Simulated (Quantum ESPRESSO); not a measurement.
# Workfunction calculation of NbAs

The run: workfunction calculation of NbAs (2 atoms in the cell). Method and program: Kohn-Sham DFT of a periodic cell, PBE, PseudoDojo 0.4.1 SR PBE standard, no spin polarisation (Quantum ESPRESSO 7.5).

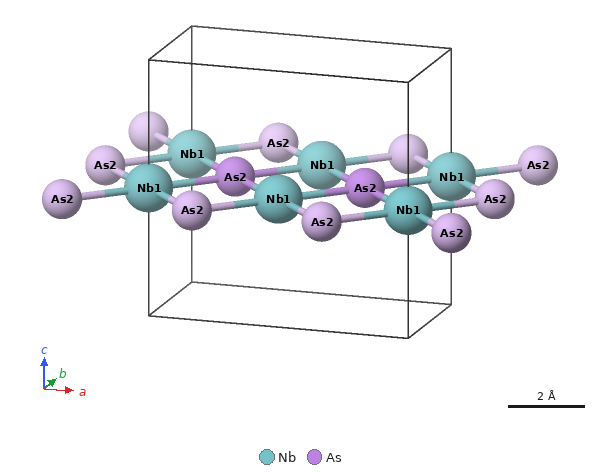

The input geometry (ball-and-stick view of the 2 × 1 repeat of the cell, with the vacuum cut short, seen slightly off an axis; neighbours outside the cell are drawn fainter; atoms are numbered from 1 in the order of the input). Near neighbours in the crystal (not all of them lie inside the picture): Nb has 4 As at 2.55 Å; As has 4 Nb at 2.55 Å.

Input file
```
&CONTROL
  calculation = 'scf'
  prefix = 'pwscf'
  outdir = './tmp'
  pseudo_dir = './pseudo'
  tprnfor = .true.
  disk_io = 'low'
/
&SYSTEM
  ibrav = 0
  celldm(1) = 8
  nat = 2
  ntyp = 2
  ecutwfc = 84
  nbnd = 21
  occupations = 'smearing'
  smearing = 'fd'
  degauss = 0.00367493
/
&ELECTRONS
  conv_thr = 2d-09
  electron_maxstep = 150
  mixing_beta = 0.3
  mixing_mode = 'local-TF'
/
ATOMIC_SPECIES
Nb    92.9064 Nb.upf
As    74.9216 As.upf
CELL_PARAMETERS alat
  0.8531404805389  -0.0000000000000   0.0000000000000
 -0.0000000000000   0.8531404805389   0.0000000000000
  0.0000000000000   0.0000000000000   5.6219352207617
ATOMIC_POSITIONS crystal
Nb     0.0000000000    0.0000000000    0.2941200000
As     0.5000000000    0.5000000000    0.2941200000
K_POINTS automatic
7 7 1 0 0 0
```

File pp_density.in
```
&INPUTPP
  prefix = 'pwscf'
  outdir = './tmp'
  filplot = 'density.dat'
  plot_num = 0
/
&PLOT
  nfile = 1
  filepp(1) = 'density.dat'
  iflag = 3
  output_format = 6
  fileout = 'density.cube'
/
```

File pp_potential.in
```
&INPUTPP
  prefix = 'pwscf'
  outdir = './tmp'
  filplot = 'potential.dat'
  plot_num = 11
/
&PLOT
  nfile = 1
  filepp(1) = 'potential.dat'
  iflag = 3
  output_format = 6
  fileout = 'potential.cube'
/
```

File pp_elf.in
```
&INPUTPP
  prefix = 'pwscf'
  outdir = './tmp'
  filplot = 'elf.dat'
  plot_num = 8
/
&PLOT
  nfile = 1
  filepp(1) = 'elf.dat'
  iflag = 3
  output_format = 6
  fileout = 'elf.cube'
/
```

Run on 1 thread of Arm Neoverse V2, 24 GiB of memory available, shared host.

Command:
```bash
OMP_NUM_THREADS=1 pw.x -in pw.in > pw.out
OMP_NUM_THREADS=1 pp.x -in pp_density.in > pp_density.out
OMP_NUM_THREADS=1 pp.x -in pp_potential.in > pp_potential.out
OMP_NUM_THREADS=1 pp.x -in pp_elf.in > pp_elf.out
```

The program's output
```
This program is part of the open-source Quantum ESPRESSO suite
     for quantum simulation of materials; please cite
         "P. Giannozzi et al., J. Phys.:Condens. Matter 21 395502 (2009);
         "P. Giannozzi et al., J. Phys.:Condens. Matter 29 465901 (2017);
         "P. Giannozzi et al., J. Chem. Phys. 152 154105 (2020);
          URL
     in publications or presentations arising from this work. More details at

     Message from routine setup:
     using ibrav=0 with symmetry is DISCOURAGED, use correct ibrav instead

     G-vector sticks info
     --------------------
     sticks:   dense  smooth     PW     G-vecs:    dense   smooth      PW
     Sum        1237    1237    349               217707   217707   32567

     Using Slab Decomposition

     bravais-lattice index     =            0
     lattice parameter (alat)  =       8.0000  a.u.
     unit-cell volume          =    2095.0621 (a.u.)^3
     number of atoms/cell      =            2
     number of atomic types    =            2
     number of electrons       =        28.00
     number of Kohn-Sham states=           21
     kinetic-energy cutoff     =      84.0000  Ry
     charge density cutoff     =     336.0000  Ry
     scf convergence threshold =      2.0E-09
     mixing beta               =       0.3000
     number of iterations used =            8  local-TF  mixing
     Exchange-correlation= PBE
                           (   1   4   3   4   0   0   0)

     celldm(1)=   8.000000  celldm(2)=   0.000000  celldm(3)=   0.000000
     celldm(4)=   0.000000  celldm(5)=   0.000000  celldm(6)=   0.000000

     crystal axes: (cart. coord. in units of alat)
               a(1) = (   0.853140  -0.000000   0.000000 )
               a(2) = (  -0.000000   0.853140   0.000000 )
               a(3) = (   0.000000   0.000000   5.621935 )

     reciprocal axes: (cart. coord. in units 2 pi/alat)
               b(1) = (  1.172140  0.000000 -0.000000 )
               b(2) = (  0.000000  1.172140 -0.000000 )
               b(3) = ( -0.000000 -0.000000  0.177875 )

     PseudoPot. # 1 for Nb read from file:
     Nb.upf
     Pseudo is Norm-conserving + core correction, Zval = 13.0
     Generated using ONCVPSP code by D. R. Hamann
     Using radial grid of 1680 points,  6 beta functions with:
                l(1) =   0
                l(2) =   0
                l(3) =   1
                l(4) =   1
                l(5) =   2
                l(6) =   2

     PseudoPot. # 2 for As read from file:
     As.upf
     Pseudo is Norm-conserving + core correction, Zval = 15.0
     Generated using ONCVPSP code by D. R. Hamann
     Using radial grid of 1358 points,  6 beta functions with:
                l(1) =   0
                l(2) =   0
                l(3) =   1
                l(4) =   1
                l(5) =   2
                l(6) =   2

     atomic species   valence    mass     pseudopotential
     Nb               13.00    92.90640     Nb( 1.00)
     As               15.00    74.92160     As( 1.00)

      8 Sym. Ops. (no inversion) found

   Cartesian axes

     site n.     atom                  positions (alat units)
         1        Nb     tau(   1) = (   0.0000000   0.0000000   1.6535236  )
         2        As     tau(   2) = (   0.4265702   0.4265702   1.6535236  )

     number of k points=    10  Fermi-Dirac smearing, width (Ry)=  0.0037
                       cart. coord. in units 2pi/alat
        k(    1) = (   0.0000000   0.0000000   0.0000000), wk =   0.0408163
        k(    2) = (   0.0000000   0.1674486   0.0000000), wk =   0.1632653
        k(    3) = (   0.0000000   0.3348971   0.0000000), wk =   0.1632653
        k(    4) = (   0.0000000   0.5023457   0.0000000), wk =   0.1632653
        k(    5) = (   0.1674486   0.1674486   0.0000000), wk =   0.1632653
        k(    6) = (   0.1674486   0.3348971   0.0000000), wk =   0.3265306
        k(    7) = (   0.1674486   0.5023457   0.0000000), wk =   0.3265306
        k(    8) = (   0.3348971   0.3348971   0.0000000), wk =   0.1632653
        k(    9) = (   0.3348971   0.5023457   0.0000000), wk =   0.3265306
        k(   10) = (   0.5023457   0.5023457   0.0000000), wk =   0.1632653

     Dense  grid:   217707 G-vectors     FFT dimensions: (  40,  40, 270)

     Initial potential from superposition of free atoms

     starting charge      27.9974, renormalised to      28.0000

     negative rho (up, down):  3.285E-05 0.000E+00
     Starting wfcs are   19 randomized atomic wfcs +    2 random wfcs

     Self-consistent Calculation

     iteration #  1     ecut=    84.00 Ry     beta= 0.30
     Davidson diagonalization with overlap
     ethr =  1.00E-02,  avg # of iterations =  7.9

     negative rho (up, down):  1.891E-06 0.000E+00

     total energy              =    -336.62948114 Ry
     estimated scf accuracy    <       0.37408275 Ry

     iteration #  2     ecut=    84.00 Ry     beta= 0.30
     Davidson diagonalization with overlap
     ethr =  1.34E-03,  avg # of iterations =  1.0

     negative rho (up, down):  1.112E-06 0.000E+00

     total energy              =    -336.54779665 Ry
     estimated scf accuracy    <       0.18962883 Ry

     iteration #  3     ecut=    84.00 Ry     beta= 0.30
     Davidson diagonalization with overlap
     ethr =  6.77E-04,  avg # of iterations =  3.4

     total energy              =    -336.59099894 Ry
     estimated scf accuracy    <       0.03843928 Ry

     iteration #  4     ecut=    84.00 Ry     beta= 0.30
     Davidson diagonalization with overlap
     ethr =  1.37E-04,  avg # of iterations =  4.6

     total energy              =    -336.59576952 Ry
     estimated scf accuracy    <       0.00630158 Ry

     iteration #  5     ecut=    84.00 Ry     beta= 0.30
     Davidson diagonalization with overlap
     ethr =  2.25E-05,  avg # of iterations =  7.2

     total energy              =    -336.59677385 Ry
     estimated scf accuracy    <       0.00643220 Ry

     iteration #  6     ecut=    84.00 Ry     beta= 0.30
     Davidson diagonalization with overlap
     ethr =  2.25E-05,  avg # of iterations =  1.0

     total energy              =    -336.59546136 Ry
     estimated scf accuracy    <       0.00273464 Ry

     iteration #  7     ecut=    84.00 Ry     beta= 0.30
     Davidson diagonalization with overlap
     ethr =  9.77E-06,  avg # of iterations =  5.2

     total energy              =    -336.59642900 Ry
     estimated scf accuracy    <       0.00244794 Ry

     iteration #  8     ecut=    84.00 Ry     beta= 0.30
     Davidson diagonalization with overlap
     ethr =  8.74E-06,  avg # of iterations =  1.2

     total energy              =    -336.59605476 Ry
     estimated scf accuracy    <       0.00107302 Ry

     iteration #  9     ecut=    84.00 Ry     beta= 0.30
     Davidson diagonalization with overlap
     ethr =  3.83E-06,  avg # of iterations =  6.2

     total energy              =    -336.59630836 Ry
     estimated scf accuracy    <       0.00016281 Ry

     iteration # 10     ecut=    84.00 Ry     beta= 0.30
     Davidson diagonalization with overlap
     ethr =  5.81E-07,  avg # of iterations =  3.4

     negative rho (up, down):  2.749E-03 0.000E+00

     total energy              =    -336.59627744 Ry
     estimated scf accuracy    <       0.00027622 Ry

     iteration # 11     ecut=    84.00 Ry     beta= 0.30
     Davidson diagonalization with overlap
     ethr =  5.81E-07,  avg # of iterations =  7.3

     negative rho (up, down):  1.872E-03 0.000E+00

     total energy              =    -336.59631018 Ry
     estimated scf accuracy    <       0.00003308 Ry

     iteration # 12     ecut=    84.00 Ry     beta= 0.30
     Davidson diagonalization with overlap
     ethr =  1.18E-07,  avg # of iterations =  2.4

     negative rho (up, down):  9.874E-04 0.000E+00

     total energy              =    -336.59631756 Ry
     estimated scf accuracy    <       0.00002089 Ry

     iteration # 13     ecut=    84.00 Ry     beta= 0.30
     Davidson diagonalization with overlap
     ethr =  7.46E-08,  avg # of iterations =  5.0

     negative rho (up, down):  7.111E-04 0.000E+00

     total energy              =    -336.59631916 Ry
     estimated scf accuracy    <       0.00000959 Ry

     iteration # 14     ecut=    84.00 Ry     beta= 0.30
     Davidson diagonalization with overlap
     ethr =  3.43E-08,  avg # of iterations =  4.1

     negative rho (up, down):  1.433E-04 0.000E+00

     total energy              =    -336.59632017 Ry
     estimated scf accuracy    <       0.00000106 Ry

     iteration # 15     ecut=    84.00 Ry     beta= 0.30
     Davidson diagonalization with overlap
     c_bands:  1 eigenvalues not converged
     ethr =  3.79E-09,  avg # of iterations =  7.2

     negative rho (up, down):  1.311E-05 0.000E+00

     total energy              =    -336.59631998 Ry
     estimated scf accuracy    <       0.00000044 Ry

     iteration # 16     ecut=    84.00 Ry     beta= 0.30
     Davidson diagonalization with overlap
     ethr =  1.59E-09,  avg # of iterations =  5.2

     negative rho (up, down):  6.588E-06 0.000E+00

     total energy              =    -336.59632006 Ry
     estimated scf accuracy    <       0.00000001 Ry

     iteration # 17     ecut=    84.00 Ry     beta= 0.30
     Davidson diagonalization with overlap
     ethr =  4.11E-11,  avg # of iterations =  3.0

     negative rho (up, down):  2.263E-06 0.000E+00

     total energy              =    -336.59632006 Ry
     estimated scf accuracy    <          7.4E-09 Ry

     iteration # 18     ecut=    84.00 Ry     beta= 0.30
     Davidson diagonalization with overlap
     ethr =  2.64E-11,  avg # of iterations =  2.4

     negative rho (up, down):  7.400E-06 0.000E+00

     total energy              =    -336.59631994 Ry
     estimated scf accuracy    <          5.5E-09 Ry

     iteration # 19     ecut=    84.00 Ry     beta= 0.30
     Davidson diagonalization with overlap
     ethr =  1.95E-11,  avg # of iterations =  2.4

     negative rho (up, down):  5.530E-06 0.000E+00

     total energy              =    -336.59631998 Ry
     estimated scf accuracy    <          2.5E-09 Ry

     iteration # 20     ecut=    84.00 Ry     beta= 0.30
     Davidson diagonalization with overlap
     ethr =  9.06E-12,  avg # of iterations =  2.0

     End of self-consistent calculation

          k = 0.0000 0.0000 0.0000 ( 27091 PWs)   bands (ev):

   -57.6416 -37.7254 -37.7058 -37.6960 -37.6960 -37.6631 -33.7422 -33.7422
   -33.6402 -14.0416  -4.5988  -4.3899  -2.4752  -2.2206  -2.2206  -2.1993
    -1.5500  -1.5500   1.7628   1.8455   2.4928

          k = 0.0000 0.1674 0.0000 ( 27178 PWs)   bands (ev):

   -57.6403 -37.7270 -37.7105 -37.6965 -37.6960 -37.6625 -33.7641 -33.7318
   -33.6380 -13.8194  -4.8908  -4.7146  -3.9458  -2.5178  -2.2660  -1.5056
    -1.3335  -0.0316   2.0604   2.0900   2.7707

          k = 0.0000 0.3349 0.0000 ( 27214 PWs)   bands (ev):

   -57.6374 -37.7310 -37.7209 -37.6976 -37.6959 -37.6610 -33.8127 -33.7085
   -33.6328 -13.2377  -6.3337  -5.1534  -4.9586  -2.1490  -1.7723  -1.4023
    -0.6947   2.4642   2.4778   2.6554   3.4569

          k = 0.0000 0.5023 0.0000 ( 27238 PWs)   bands (ev):

   -57.6351 -37.7343 -37.7293 -37.6984 -37.6958 -37.6597 -33.8512 -33.6898
   -33.6287 -12.6286  -7.5439  -5.7731  -5.1409  -1.8678  -1.3155  -0.7839
     0.3322   1.6511   3.0460   4.2626   4.2870

          k = 0.1674 0.1674 0.0000 ( 27170 PWs)   bands (ev):

   -57.6391 -37.7294 -37.7118 -37.6966 -37.6962 -37.6618 -33.7608 -33.7497
   -33.6359 -13.6313  -5.1530  -4.8478  -4.7421  -2.2702  -1.8421  -1.2562
    -0.8326  -0.4085   2.2301   2.3451   3.0161

          k = 0.1674 0.3349 0.0000 ( 27252 PWs)   bands (ev):

   -57.6363 -37.7330 -37.7169 -37.6974 -37.6962 -37.6602 -33.8079 -33.7346
   -33.6312 -13.1593  -6.4285  -5.1826  -4.8390  -2.0341  -1.9306  -1.1984
    -0.2166   1.3513   2.3904   2.8952   3.6951

          k = 0.1674 0.5023 0.0000 ( 27274 PWs)   bands (ev):

   -57.6340 -37.7333 -37.7237 -37.6982 -37.6961 -37.6588 -33.8486 -33.7192
   -33.6274 -12.7066  -7.2464  -5.6340  -4.9440  -1.8025  -1.7990  -0.6437
     0.3924   1.7502   2.7905   3.6224   4.5174

          k = 0.3349 0.3349 0.0000 ( 27280 PWs)   bands (ev):

   -57.6337 -37.7327 -37.7129 -37.6973 -37.6967 -37.6584 -33.8037 -33.7863
   -33.6274 -12.9973  -6.5446  -5.1537  -4.5654  -2.4281  -1.8238  -0.2034
    -0.0604   0.4357   2.3262   3.4185   4.3814

          k = 0.3349 0.5023 0.0000 ( 27262 PWs)   bands (ev):

   -57.6316 -37.7291 -37.7130 -37.6976 -37.6967 -37.6567 -33.8427 -33.7848
   -33.6245 -12.8847  -6.4232  -5.3101  -4.3750  -2.4815  -1.6421  -0.5458
    -0.3434   1.5346   2.6820   3.7157   4.1951

          k = 0.5023 0.5023 0.0000 ( 27300 PWs)   bands (ev):

   -57.6297 -37.7254 -37.7047 -37.6972 -37.6971 -37.6549 -33.8393 -33.8358
   -33.6221 -13.0279  -5.4724  -5.0717  -3.5821  -2.8431  -1.7705  -1.5303
    -0.2695   1.0058   1.8799   3.7887   5.1924

     the Fermi energy is    -1.9339 ev

!    total energy              =    -336.59632006 Ry
     estimated scf accuracy    <          1.6E-10 Ry
     smearing contrib. (-TS)   =      -0.00287586 Ry
     internal energy E=F+TS    =    -336.59344419 Ry

     The total energy is F=E-TS. E is the sum of the following terms:
     one-electron contribution =   -1472.57555420 Ry
     hartree contribution      =     734.26907748 Ry
     xc contribution           =     -73.50065149 Ry
     ewald contribution        =     475.21368402 Ry

     convergence has been achieved in  20 iterations

     Forces acting on atoms (cartesian axes, Ry/au):

     atom    1 type  1   force =     0.00000000    0.00000000   -0.00000177
     atom    2 type  2   force =     0.00000000    0.00000000    0.00000177

     Total force =     0.000003     Total SCF correction =     0.000003
     SCF correction compared to forces is large: reduce conv_thr to get better values

=------------------------------------------------------------------------------=
   JOB DONE.
=------------------------------------------------------------------------------=
```

File pp_density.out
```
This program is part of the open-source Quantum ESPRESSO suite
     for quantum simulation of materials; please cite
         "P. Giannozzi et al., J. Phys.:Condens. Matter 21 395502 (2009);
         "P. Giannozzi et al., J. Phys.:Condens. Matter 29 465901 (2017);
         "P. Giannozzi et al., J. Chem. Phys. 152 154105 (2020);
          URL
     in publications or presentations arising from this work. More details at

     ./tmp/pwscf.save/

     IMPORTANT: XC functional enforced from input :
     Exchange-correlation= PBE
                           (   1   4   3   4   0   0   0)
     Any further DFT definition will be discarded
     Please, verify this is what you really want

     G-vector sticks info
     --------------------
     sticks:   dense  smooth     PW     G-vecs:    dense   smooth      PW
     Sum        1237    1237    349               217707   217707   32567

     Using Slab Decomposition

     Calling punch_plot, plot_num =   0
     Writing data to file  density.dat
     Reading data from file  density.dat

     Writing data to be plotted to file density.cube
     Plot Type: 3D                     Output format: Gaussian cube

=------------------------------------------------------------------------------=
   JOB DONE.
=------------------------------------------------------------------------------=
```

File pp_elf.out
```
This program is part of the open-source Quantum ESPRESSO suite
     for quantum simulation of materials; please cite
         "P. Giannozzi et al., J. Phys.:Condens. Matter 21 395502 (2009);
         "P. Giannozzi et al., J. Phys.:Condens. Matter 29 465901 (2017);
         "P. Giannozzi et al., J. Chem. Phys. 152 154105 (2020);
          URL
     in publications or presentations arising from this work. More details at

     ./tmp/pwscf.save/

     IMPORTANT: XC functional enforced from input :
     Exchange-correlation= PBE
                           (   1   4   3   4   0   0   0)
     Any further DFT definition will be discarded
     Please, verify this is what you really want

     G-vector sticks info
     --------------------
     sticks:   dense  smooth     PW     G-vecs:    dense   smooth      PW
     Sum        1237    1237    349               217707   217707   32567

     Using Slab Decomposition

     Calling punch_plot, plot_num =   8
     Message from routine do_elf_kin:
     elf/kin + US not fully implemented
     Writing data to file  elf.dat
     Reading data from file  elf.dat

     Writing data to be plotted to file elf.cube
     Plot Type: 3D                     Output format: Gaussian cube

=------------------------------------------------------------------------------=
   JOB DONE.
=------------------------------------------------------------------------------=
```

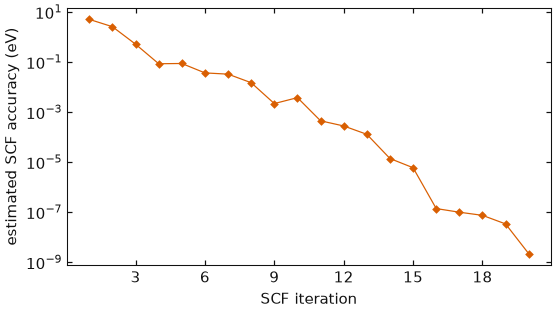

Convergence of the self-consistent field: estimated SCF accuracy against the iteration. The field takes 20 iterations in all.

Results in brief

```csv
quantity,value
outcome,converged
electrons treated,28
free energy,−4579.6262 eV
"work function, top face",4.40 eV
"work function, bottom face",4.40 eV
Fermi energy of the self-consistent step,−1.934 eV
gap on the k-point mesh,none (metallic)
work function (upper face),4.40 eV
largest force (length of the vector),under 0.001 eV/Å
wall time,2.5 min
peak memory,0.38 GiB
```

Remarks

Notes on the run: SCF correction compared to forces is large; negative rho.
